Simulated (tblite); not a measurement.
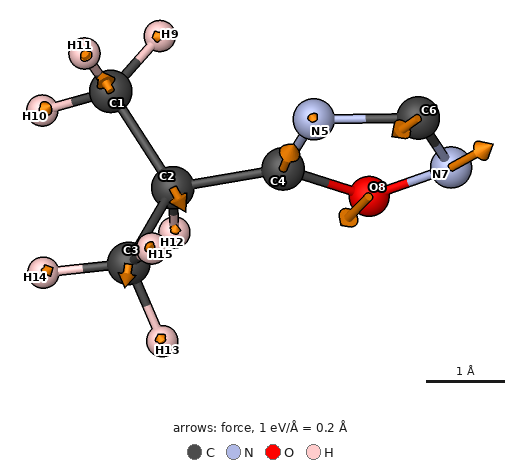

Starting geometry of C5H7N2O (multiplicity 2) with the computed forces as orange arrows. The picture is a ball-and-stick view, seen at a tilt.

The calculation used GFN2-xTB geometry optimisation, gas phase (tblite 0.8.0). 

Is this structure relaxed? If not, where do the atoms go?

Answer. It isn't relaxed: the largest force vector, on O8, is 4.36 eV/Å. The final displacements have little in common with the starting forces (cosine between the two patterns 0.24). The atom that moves furthest after the best rigid fit is H15 (0.45 Å). By element the largest moves are H 0.45 Å, O 0.09 Å, C 0.09 Å, N 0.07 Å. Near-neighbour distances that change, for instance: N7–O8 1.272 → 1.391 Å, C6–N7 1.343 → 1.286 Å, C1–C2 1.484 → 1.529 Å, C4–N5 1.343 → 1.307 Å. Bond angles that change, for instance: C2–C4–O8 129.8° → 120.6°, N5–C6–N7 108.2° → 116.5°, C4–O8–N7 113.3° → 106.4°. The energy falls by 0.723 eV in 55 geometry steps.

Run time: the GFN2-xTB geometry optimisation behind this (15 atoms in its input) took 0.24 s of wall time on one thread of Arm Neoverse V2, with a peak memory of 0.18 GiB. The host was shared with other jobs.
